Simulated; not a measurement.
## Molecular dynamics, with input and output: C$_{2}$H$_{7}$ClSSi (part 1 of 4)

C$_{2}$H$_{7}$ClSSi, computed with UKS B3LYP-D4/6-31G*.

It belongs to a series of runs on one base structure; here: dynamics from the highest image of the converged band. Figures and captions count atoms from 1; the log counts them from 0 in places.

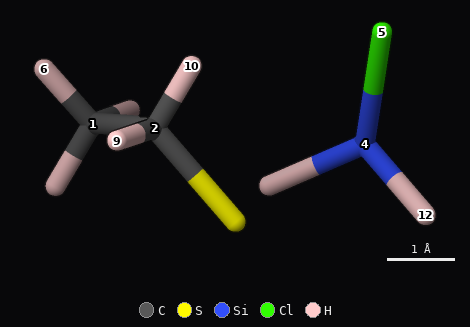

*The structure as given in the input (stick view, seen at a tilt; atoms are numbered from 1 in the order of the input).*

Bond lengths as drawn: Cl–Si 2.11 Å, C–C 1.52 Å, C–H 1.09 to 1.10 Å, C–S 1.85 Å and H–Si 1.50 to 1.63 Å.

Input
```yaml
crystal:
  periodic: [false, false, false]
  atoms:
    - { symbol: C, position_ang: [-0.639665, 0.335616, 1.627273] }
    - { symbol: C, position_ang: [0.603887, 0.334528, 0.745365] }
    - { symbol: S, position_ang: [0.827594, -1.230754, -0.220918] }
    - { symbol: Si, position_ang: [-0.312877, -0.596378, -2.339191] }
    - { symbol: Cl, position_ang: [0.63402, 1.214617, -2.845876] }
    - { symbol: H, position_ang: [-0.683081, 1.263956, 2.209485] }
    - { symbol: H, position_ang: [-0.633503, -0.508145, 2.323991] }
    - { symbol: H, position_ang: [-1.553839, 0.274423, 1.026644] }
    - { symbol: H, position_ang: [1.515478, 0.406921, 1.346033] }
    - { symbol: H, position_ang: [0.611396, 1.17846, 0.049623] }
    - { symbol: H, position_ang: [-0.732587, -1.053671, -0.835383] }
    - { symbol: H, position_ang: [0.440176, -1.674674, -3.053144] }
magnetization:
  spin_polarized: true
basis:
  gaussian: { orbitals: "6-31G*" }
hamiltonian:
  xc: b3lyp
  dispersion: d4
md:
  timestep: 0.5
  n_steps: 200
  ensemble: nve
  temperature: 300.0
  initial_velocities: maxwell_boltzmann
  seed: 11318
```

Machine: 2 threads of AMD EPYC (Zen 5), 16 GiB of memory available, shared host.

Command:
```bash
dft run input.yaml --threads 2 --pin off --max-ram 3072MiB --backend cpu --events-out ev --progress --plain --runs-dir out
```

The program's output
```
Engine: dft, x86_64-unknown-linux-gnu
Functional definition: B3LYP
  parameter a0 = 0.2
  parameter ax = 0.72
  parameter ac = 0.81
  exchange = (1 - a0 - ax)*slater_x + ax*b88_x + a0*exact_x
  correlation = (1 - ac)*vwn_rpa_c + ac*lyp_c
1105 factors; integrals over basis functions are off by at most 5.6e-4 eV
mean field evaluation 1: about -33418.8654 eV, gradient 3.0e1 eV
mean field evaluation 2: about -33415.8936 eV, gradient 3.7e1 eV
mean field evaluation 4: about -33423.2006 eV, gradient 3.0e0 eV
mean field evaluation 8: about -33423.2748 eV, gradient 3.3e-2 eV
mean field evaluation 16: about -33423.2748 eV, gradient 1.4e-5 eV
mean field -33423.27478411 eV, -1228.2826932068 hartree, gradient 1.4e-5 eV, S^2 0.000000; 1 other end points of the search recorded, 0 dependent functions left out
the calculation of the forces begins
reference -33423.27503722 eV, -1228.2827025084 hartree; 33, 33 occupied and 68, 68 virtual orbitals, 1105 factors
md step     0: t =     0.00 fs  T =   300.0 K  F+E_penalty+E_count = -33423.79563491 eV  E_kin = 0.387780 eV  conserved = -33423.40785492 eV  (37 SCF iters)
these checks for a lower state are left out or cut short: starts, cluster_reference, orbital_swaps, neighbouring_geometries, increment
1105 factors; integrals over basis functions are off by at most 5.6e-4 eV
mean field -33423.26852287 eV, -1228.2824631103 hartree, gradient 8.5e-6 eV, S^2 0.000000; 0 other end points of the search recorded, 0 dependent functions left out
the calculation of the forces begins
reference -33423.26877569 eV, -1228.2824724014 hartree; 33, 33 occupied and 68, 68 virtual orbitals, 1105 factors
md step     1: t =     0.50 fs  T =   295.2 K  F+E_penalty+E_count = -33423.78927055 eV  E_kin = 0.381526 eV  conserved = -33423.40774504 eV  (29 SCF iters, 3 dispersion substeps)
[... from here on the SCF iterations and repeated set-up lines of each step are left out, up to the last step ...]
md step     2: t =     1.00 fs  T =   281.9 K  F+E_penalty+E_count = -33423.77184764 eV  E_kin = 0.364381 eV  conserved = -33423.40746663 eV  (28 SCF iters, 3 dispersion substeps)
md step     3: t =     1.50 fs  T =   263.5 K  F+E_penalty+E_count = -33423.74767656 eV  E_kin = 0.340572 eV  conserved = -33423.40710463 eV  (30 SCF iters, 3 dispersion substeps)
md step     4: t =     2.00 fs  T =   244.2 K  F+E_penalty+E_count = -33423.72237516 eV  E_kin = 0.315604 eV  conserved = -33423.40677123 eV  (30 SCF iters, 3 dispersion substeps)
md step     5: t =     2.50 fs  T =   227.9 K  F+E_penalty+E_count = -33423.70112563 eV  E_kin = 0.294558 eV  conserved = -33423.40656719 eV  (30 SCF iters, 3 dispersion substeps)
md step     6: t =     3.00 fs  T =   217.1 K  F+E_penalty+E_count = -33423.68711606 eV  E_kin = 0.280573 eV  conserved = -33423.40654323 eV  (29 SCF iters, 3 dispersion substeps)
md step     7: t =     3.50 fs  T =   212.0 K  F+E_penalty+E_count = -33423.68074806 eV  E_kin = 0.274065 eV  conserved = -33423.40668279 eV  (30 SCF iters, 3 dispersion substeps)
md step     8: t =     4.00 fs  T =   211.2 K  F+E_penalty+E_count = -33423.67987797 eV  E_kin = 0.272963 eV  conserved = -33423.40691464 eV  (30 SCF iters, 3 dispersion substeps)
md step     9: t =     4.50 fs  T =   211.8 K  F+E_penalty+E_count = -33423.68091396 eV  E_kin = 0.273769 eV  conserved = -33423.40714505 eV  (30 SCF iters, 3 dispersion substeps)
md step    10: t =     5.00 fs  T =   211.2 K  F+E_penalty+E_count = -33423.68027992 eV  E_kin = 0.272989 eV  conserved = -33423.40729103 eV  (30 SCF iters, 3 dispersion substeps)
md step    11: t =     5.50 fs  T =   207.7 K  F+E_penalty+E_count = -33423.67572329 eV  E_kin = 0.268421 eV  conserved = -33423.40730270 eV  (30 SCF iters, 3 dispersion substeps)
md step    12: t =     6.00 fs  T =   201.1 K  F+E_penalty+E_count = -33423.66711118 eV  E_kin = 0.259939 eV  conserved = -33423.40717195 eV  (29 SCF iters, 3 dispersion substeps)
md step    13: t =     6.50 fs  T =   193.1 K  F+E_penalty+E_count = -33423.65655670 eV  E_kin = 0.249622 eV  conserved = -33423.40693424 eV  (29 SCF iters, 3 dispersion substeps)
md step    14: t =     7.00 fs  T =   186.6 K  F+E_penalty+E_count = -33423.64784004 eV  E_kin = 0.241175 eV  conserved = -33423.40666459 eV  (30 SCF iters, 3 dispersion substeps)
md step    15: t =     7.50 fs  T =   184.7 K  F+E_penalty+E_count = -33423.64520656 eV  E_kin = 0.238745 eV  conserved = -33423.40646127 eV  (30 SCF iters, 3 dispersion substeps)
md step    16: t =     8.00 fs  T =   189.9 K  F+E_penalty+E_count = -33423.65183103 eV  E_kin = 0.245421 eV  conserved = -33423.40641032 eV  (30 SCF iters, 3 dispersion substeps)
md step    17: t =     8.50 fs  T =   202.7 K  F+E_penalty+E_count = -33423.66849501 eV  E_kin = 0.261949 eV  conserved = -33423.40654570 eV  (30 SCF iters, 3 dispersion substeps)
md step    18: t =     9.00 fs  T =   221.5 K  F+E_penalty+E_count = -33423.69307935 eV  E_kin = 0.286251 eV  conserved = -33423.40682849 eV  (29 SCF iters, 3 dispersion substeps)
md step    19: t =     9.50 fs  T =   242.9 K  F+E_penalty+E_count = -33423.72116776 eV  E_kin = 0.314004 eV  conserved = -33423.40716368 eV  (29 SCF iters, 3 dispersion substeps)
md step    20: t =    10.00 fs  T =   263.1 K  F+E_penalty+E_count = -33423.74751375 eV  E_kin = 0.340071 eV  conserved = -33423.40744242 eV  (34 SCF iters, 3 dispersion substeps)
md step    21: t =    10.50 fs  T =   278.6 K  F+E_penalty+E_count = -33423.76773740 eV  E_kin = 0.360154 eV  conserved = -33423.40758363 eV  (34 SCF iters, 3 dispersion substeps)
md step    22: t =    11.00 fs  T =   287.8 K  F+E_penalty+E_count = -33423.77961080 eV  E_kin = 0.372054 eV  conserved = -33423.40755675 eV  (34 SCF iters, 3 dispersion substeps)
md step    23: t =    11.50 fs  T =   291.0 K  F+E_penalty+E_count = -33423.78355809 eV  E_kin = 0.376172 eV  conserved = -33423.40738578 eV  (34 SCF iters, 3 dispersion substeps)
md step    24: t =    12.00 fs  T =   290.2 K  F+E_penalty+E_count = -33423.78229460 eV  E_kin = 0.375154 eV  conserved = -33423.40714093 eV  (31 SCF iters, 3 dispersion substeps)
md step    25: t =    12.50 fs  T =   288.4 K  F+E_penalty+E_count = -33423.77974649 eV  E_kin = 0.372830 eV  conserved = -33423.40691630 eV  (34 SCF iters, 3 dispersion substeps)
md step    26: t =    13.00 fs  T =   288.4 K  F+E_penalty+E_count = -33423.77958276 eV  E_kin = 0.372781 eV  conserved = -33423.40680223 eV  (34 SCF iters, 3 dispersion substeps)
md step    27: t =    13.50 fs  T =   291.6 K  F+E_penalty+E_count = -33423.78382764 eV  E_kin = 0.376979 eV  conserved = -33423.40684841 eV  (34 SCF iters, 3 dispersion substeps)
md step    28: t =    14.00 fs  T =   297.9 K  F+E_penalty+E_count = -33423.79208990 eV  E_kin = 0.385048 eV  conserved = -33423.40704165 eV  (33 SCF iters, 3 dispersion substeps)
md step    29: t =    14.50 fs  T =   305.2 K  F+E_penalty+E_count = -33423.80176291 eV  E_kin = 0.394458 eV  conserved = -33423.40730481 eV  (33 SCF iters, 3 dispersion substeps)
md step    30: t =    15.00 fs  T =   310.7 K  F+E_penalty+E_count = -33423.80919142 eV  E_kin = 0.401667 eV  conserved = -33423.40752471 eV  (33 SCF iters, 3 dispersion substeps)
md step    31: t =    15.50 fs  T =   312.4 K  F+E_penalty+E_count = -33423.81138769 eV  E_kin = 0.403793 eV  conserved = -33423.40759457 eV  (33 SCF iters, 3 dispersion substeps)
md step    32: t =    16.00 fs  T =   309.6 K  F+E_penalty+E_count = -33423.80764236 eV  E_kin = 0.400186 eV  conserved = -33423.40745637 eV  (32 SCF iters, 3 dispersion substeps)
md step    33: t =    16.50 fs  T =   304.2 K  F+E_penalty+E_count = -33423.80038013 eV  E_kin = 0.393250 eV  conserved = -33423.40713003 eV  (32 SCF iters, 3 dispersion substeps)
md step    34: t =    17.00 fs  T =   300.3 K  F+E_penalty+E_count = -33423.79483517 eV  E_kin = 0.388120 eV  conserved = -33423.40671489 eV  (32 SCF iters, 3 dispersion substeps)
md step    35: t =    17.50 fs  T =   302.6 K  F+E_penalty+E_count = -33423.79752857 eV  E_kin = 0.391169 eV  conserved = -33423.40635982 eV  (33 SCF iters, 3 dispersion substeps)
md step    36: t =    18.00 fs  T =   315.5 K  F+E_penalty+E_count = -33423.81400763 eV  E_kin = 0.407801 eV  conserved = -33423.40620630 eV  (33 SCF iters, 3 dispersion substeps)
md step    37: t =    18.50 fs  T =   340.7 K  F+E_penalty+E_count = -33423.84668763 eV  E_kin = 0.440355 eV  conserved = -33423.40633235 eV  (32 SCF iters, 3 dispersion substeps)
md step    38: t =    19.00 fs  T =   376.7 K  F+E_penalty+E_count = -33423.89366101 eV  E_kin = 0.486942 eV  conserved = -33423.40671916 eV  (32 SCF iters, 3 dispersion substeps)
md step    39: t =    19.50 fs  T =   419.1 K  F+E_penalty+E_count = -33423.94897262 eV  E_kin = 0.541712 eV  conserved = -33423.40726019 eV  (32 SCF iters, 3 dispersion substeps)
md step    40: t =    20.00 fs  T =   461.4 K  F+E_penalty+E_count = -33424.00424587 eV  E_kin = 0.596442 eV  conserved = -33423.40780391 eV  (32 SCF iters, 3 dispersion substeps)
md step    41: t =    20.50 fs  T =   497.3 K  F+E_penalty+E_count = -33424.05102542 eV  E_kin = 0.642819 eV  conserved = -33423.40820653 eV  (31 SCF iters, 3 dispersion substeps)
md step    42: t =    21.00 fs  T =   521.9 K  F+E_penalty+E_count = -33424.08302021 eV  E_kin = 0.674645 eV  conserved = -33423.40837565 eV  (32 SCF iters, 3 dispersion substeps)
md step    43: t =    21.50 fs  T =   533.3 K  F+E_penalty+E_count = -33424.09759281 eV  E_kin = 0.689309 eV  conserved = -33423.40828403 eV  (32 SCF iters, 3 dispersion substeps)
md step    44: t =    22.00 fs  T =   532.5 K  F+E_penalty+E_count = -33424.09622310 eV  E_kin = 0.688256 eV  conserved = -33423.40796685 eV  (31 SCF iters, 3 dispersion substeps)
md step    45: t =    22.50 fs  T =   523.3 K  F+E_penalty+E_count = -33424.08397715 eV  E_kin = 0.676470 eV  conserved = -33423.40750752 eV  (32 SCF iters, 3 dispersion substeps)
md step    46: t =    23.00 fs  T =   511.5 K  F+E_penalty+E_count = -33424.06819275 eV  E_kin = 0.661173 eV  conserved = -33423.40701933 eV  (32 SCF iters, 3 dispersion substeps)
md step    47: t =    23.50 fs  T =   502.9 K  F+E_penalty+E_count = -33424.05668192 eV  E_kin = 0.650061 eV  conserved = -33423.40662082 eV  (32 SCF iters, 3 dispersion substeps)
md step    48: t =    24.00 fs  T =   502.4 K  F+E_penalty+E_count = -33424.05585215 eV  E_kin = 0.649446 eV  conserved = -33423.40640584 eV  (32 SCF iters, 3 dispersion substeps)
md step    49: t =    24.50 fs  T =   512.8 K  F+E_penalty+E_count = -33424.06922502 eV  E_kin = 0.662809 eV  conserved = -33423.40641588 eV  (32 SCF iters, 3 dispersion substeps)
md step    50: t =    25.00 fs  T =   533.9 K  F+E_penalty+E_count = -33424.09677179 eV  E_kin = 0.690143 eV  conserved = -33423.40662915 eV  (33 SCF iters, 3 dispersion substeps)
md step    51: t =    25.50 fs  T =   563.4 K  F+E_penalty+E_count = -33424.13522874 eV  E_kin = 0.728254 eV  conserved = -33423.40697444 eV  (32 SCF iters, 3 dispersion substeps)
md step    52: t =    26.00 fs  T =   597.1 K  F+E_penalty+E_count = -33424.17920535 eV  E_kin = 0.771850 eV  conserved = -33423.40735562 eV  (32 SCF iters, 3 dispersion substeps)
md step    53: t =    26.50 fs  T =   630.5 K  F+E_penalty+E_count = -33424.22268879 eV  E_kin = 0.815009 eV  conserved = -33423.40767968 eV  (32 SCF iters, 3 dispersion substeps)
md step    54: t =    27.00 fs  T =   659.6 K  F+E_penalty+E_count = -33424.26052659 eV  E_kin = 0.852656 eV  conserved = -33423.40787104 eV  (32 SCF iters, 3 dispersion substeps)
md step    55: t =    27.50 fs  T =   682.1 K  F+E_penalty+E_count = -33424.28961393 eV  E_kin = 0.881730 eV  conserved = -33423.40788363 eV  (32 SCF iters, 3 dispersion substeps)
md step    56: t =    28.00 fs  T =   697.7 K  F+E_penalty+E_count = -33424.30959538 eV  E_kin = 0.901885 eV  conserved = -33423.40770998 eV  (32 SCF iters, 3 dispersion substeps)
md step    57: t =    28.50 fs  T =   708.3 K  F+E_penalty+E_count = -33424.32291858 eV  E_kin = 0.915523 eV  conserved = -33423.40739526 eV  (32 SCF iters, 3 dispersion substeps)
md step    58: t =    29.00 fs  T =   717.2 K  F+E_penalty+E_count = -33424.33408040 eV  E_kin = 0.927043 eV  conserved = -33423.40703702 eV  (31 SCF iters, 3 dispersion substeps)
md step    59: t =    29.50 fs  T =   728.2 K  F+E_penalty+E_count = -33424.34809623 eV  E_kin = 0.941332 eV  conserved = -33423.40676384 eV  (32 SCF iters, 3 dispersion substeps)
md step    60: t =    30.00 fs  T =   744.1 K  F+E_penalty+E_count = -33424.36857356 eV  E_kin = 0.961884 eV  conserved = -33423.40668922 eV  (32 SCF iters, 3 dispersion substeps)
md step    61: t =    30.50 fs  T =   765.3 K  F+E_penalty+E_count = -33424.39608533 eV  E_kin = 0.989220 eV  conserved = -33423.40686494 eV  (32 SCF iters, 3 dispersion substeps)
md step    62: t =    31.00 fs  T =   789.3 K  F+E_penalty+E_count = -33424.42753071 eV  E_kin = 1.020280 eV  conserved = -33423.40725084 eV  (31 SCF iters, 3 dispersion substeps)
md step    63: t =    31.50 fs  T =   811.7 K  F+E_penalty+E_count = -33424.45686756 eV  E_kin = 1.049144 eV  conserved = -33423.40772310 eV  (31 SCF iters, 3 dispersion substeps)
md step    64: t =    32.00 fs  T =   826.9 K  F+E_penalty+E_count = -33424.47703539 eV  E_kin = 1.068913 eV  conserved = -33423.40812286 eV  (30 SCF iters, 3 dispersion substeps)
md step    65: t =    32.50 fs  T =   830.9 K  F+E_penalty+E_count = -33424.48232489 eV  E_kin = 1.074002 eV  conserved = -33423.40832247 eV  (32 SCF iters, 3 dispersion substeps)
md step    66: t =    33.00 fs  T =   821.6 K  F+E_penalty+E_count = -33424.47023380 eV  E_kin = 1.061961 eV  conserved = -33423.40827329 eV  (32 SCF iters, 3 dispersion substeps)
md step    67: t =    33.50 fs  T =   800.0 K  F+E_penalty+E_count = -33424.44211600 eV  E_kin = 1.034099 eV  conserved = -33423.40801740 eV  (32 SCF iters, 3 dispersion substeps)
md step    68: t =    34.00 fs  T =   769.6 K  F+E_penalty+E_count = -33424.40248722 eV  E_kin = 0.994830 eV  conserved = -33423.40765702 eV  (32 SCF iters, 3 dispersion substeps)
md step    69: t =    34.50 fs  T =   735.0 K  F+E_penalty+E_count = -33424.35742079 eV  E_kin = 0.950111 eV  conserved = -33423.40730991 eV  (32 SCF iters, 3 dispersion substeps)
md step    70: t =    35.00 fs  T =   700.6 K  F+E_penalty+E_count = -33424.31271658 eV  E_kin = 0.905650 eV  conserved = -33423.40706686 eV  (32 SCF iters, 3 dispersion substeps)
md step    71: t =    35.50 fs  T =   669.6 K  F+E_penalty+E_count = -33424.27249297 eV  E_kin = 0.865528 eV  conserved = -33423.40696513 eV  (32 SCF iters, 3 dispersion substeps)
md step    72: t =    36.00 fs  T =   643.4 K  F+E_penalty+E_count = -33424.23860466 eV  E_kin = 0.831619 eV  conserved = -33423.40698564 eV  (32 SCF iters, 3 dispersion substeps)
md step    73: t =    36.50 fs  T =   621.9 K  F+E_penalty+E_count = -33424.21092591 eV  E_kin = 0.803853 eV  conserved = -33423.40707280 eV  (32 SCF iters, 3 dispersion substeps)
md step    74: t =    37.00 fs  T =   604.2 K  F+E_penalty+E_count = -33424.18821332 eV  E_kin = 0.781052 eV  conserved = -33423.40716163 eV  (32 SCF iters, 3 dispersion substeps)
md step    75: t =    37.50 fs  T =   589.5 K  F+E_penalty+E_count = -33424.16912884 eV  E_kin = 0.761928 eV  conserved = -33423.40720112 eV  (32 SCF iters, 3 dispersion substeps)
md step    76: t =    38.00 fs  T =   577.0 K  F+E_penalty+E_count = -33424.15305029 eV  E_kin = 0.745882 eV  conserved = -33423.40716875 eV  (32 SCF iters, 3 dispersion substeps)
md step    77: t =    38.50 fs  T =   567.3 K  F+E_penalty+E_count = -33424.14042918 eV  E_kin = 0.733352 eV  conserved = -33423.40707672 eV  (32 SCF iters, 3 dispersion substeps)
md step    78: t =    39.00 fs  T =   561.4 K  F+E_penalty+E_count = -33424.13258176 eV  E_kin = 0.725607 eV  conserved = -33423.40697467 eV  (32 SCF iters, 3 dispersion substeps)
md step    79: t =    39.50 fs  T =   560.1 K  F+E_penalty+E_count = -33424.13090608 eV  E_kin = 0.723969 eV  conserved = -33423.40693714 eV  (36 SCF iters, 3 dispersion substeps)
md step    80: t =    40.00 fs  T =   563.7 K  F+E_penalty+E_count = -33424.13573068 eV  E_kin = 0.728698 eV  conserved = -33423.40703268 eV  (35 SCF iters, 3 dispersion substeps)
md step    81: t =    40.50 fs  T =   570.9 K  F+E_penalty+E_count = -33424.14528757 eV  E_kin = 0.738009 eV  conserved = -33423.40727814 eV  (36 SCF iters, 3 dispersion substeps)
md step    82: t =    41.00 fs  T =   578.6 K  F+E_penalty+E_count = -33424.15548717 eV  E_kin = 0.747879 eV  conserved = -33423.40760772 eV  (36 SCF iters, 3 dispersion substeps)
md step    83: t =    41.50 fs  T =   582.6 K  F+E_penalty+E_count = -33424.16094560 eV  E_kin = 0.753060 eV  conserved = -33423.40788591 eV  (33 SCF iters, 3 dispersion substeps)
md step    84: t =    42.00 fs  T =   579.5 K  F+E_penalty+E_count = -33424.15705120 eV  E_kin = 0.749083 eV  conserved = -33423.40796808 eV  (36 SCF iters, 3 dispersion substeps)
md step    85: t =    42.50 fs  T =   568.1 K  F+E_penalty+E_count = -33424.14213524 eV  E_kin = 0.734347 eV  conserved = -33423.40778842 eV  (36 SCF iters, 3 dispersion substeps)
md step    86: t =    43.00 fs  T =   550.1 K  F+E_penalty+E_count = -33424.11850526 eV  E_kin = 0.711101 eV  conserved = -33423.40740475 eV  (35 SCF iters, 3 dispersion substeps)
md step    87: t =    43.50 fs  T =   529.7 K  F+E_penalty+E_count = -33424.09162196 eV  E_kin = 0.684641 eV  conserved = -33423.40698120 eV  (33 SCF iters, 3 dispersion substeps)
md step    88: t =    44.00 fs  T =   511.4 K  F+E_penalty+E_count = -33424.06771208 eV  E_kin = 0.661014 eV  conserved = -33423.40669772 eV  (34 SCF iters, 3 dispersion substeps)
md step    89: t =    44.50 fs  T =   498.6 K  F+E_penalty+E_count = -33424.05109772 eV  E_kin = 0.644444 eV  conserved = -33423.40665335 eV  (34 SCF iters, 3 dispersion substeps)
md step    90: t =    45.00 fs  T =   491.9 K  F+E_penalty+E_count = -33424.04265261 eV  E_kin = 0.635821 eV  conserved = -33423.40683119 eV  (33 SCF iters, 3 dispersion substeps)
md step    91: t =    45.50 fs  T =   489.6 K  F+E_penalty+E_count = -33424.03995378 eV  E_kin = 0.632823 eV  conserved = -33423.40713085 eV  (34 SCF iters, 3 dispersion substeps)
md step    92: t =    46.00 fs  T =   488.3 K  F+E_penalty+E_count = -33424.03865045 eV  E_kin = 0.631208 eV  conserved = -33423.40744257 eV  (36 SCF iters, 3 dispersion substeps)
md step    93: t =    46.50 fs  T =   484.6 K  F+E_penalty+E_count = -33424.03408288 eV  E_kin = 0.626395 eV  conserved = -33423.40768758 eV  (36 SCF iters, 3 dispersion substeps)
md step    94: t =    47.00 fs  T =   475.6 K  F+E_penalty+E_count = -33424.02252448 eV  E_kin = 0.614703 eV  conserved = -33423.40782192 eV  (36 SCF iters, 3 dispersion substeps)
md step    95: t =    47.50 fs  T =   459.6 K  F+E_penalty+E_count = -33424.00192658 eV  E_kin = 0.594101 eV  conserved = -33423.40782573 eV  (35 SCF iters, 3 dispersion substeps)
md step    96: t =    48.00 fs  T =   436.8 K  F+E_penalty+E_count = -33423.97229927 eV  E_kin = 0.564606 eV  conserved = -33423.40769296 eV  (38 SCF iters, 3 dispersion substeps)
md step    97: t =    48.50 fs  T =   408.8 K  F+E_penalty+E_count = -33423.93584527 eV  E_kin = 0.528414 eV  conserved = -33423.40743119 eV  (38 SCF iters, 3 dispersion substeps)
md step    98: t =    49.00 fs  T =   378.9 K  F+E_penalty+E_count = -33423.89683072 eV  E_kin = 0.489760 eV  conserved = -33423.40707079 eV  (32 SCF iters, 3 dispersion substeps)
```

Run time: the B3LYP-D4/6-31G* dynamics run behind this (12 atoms in its input) took 6.3 min on 2 threads of AMD EPYC 9R45 (Zen 5). The machine was shared with other jobs. The program was a development build.
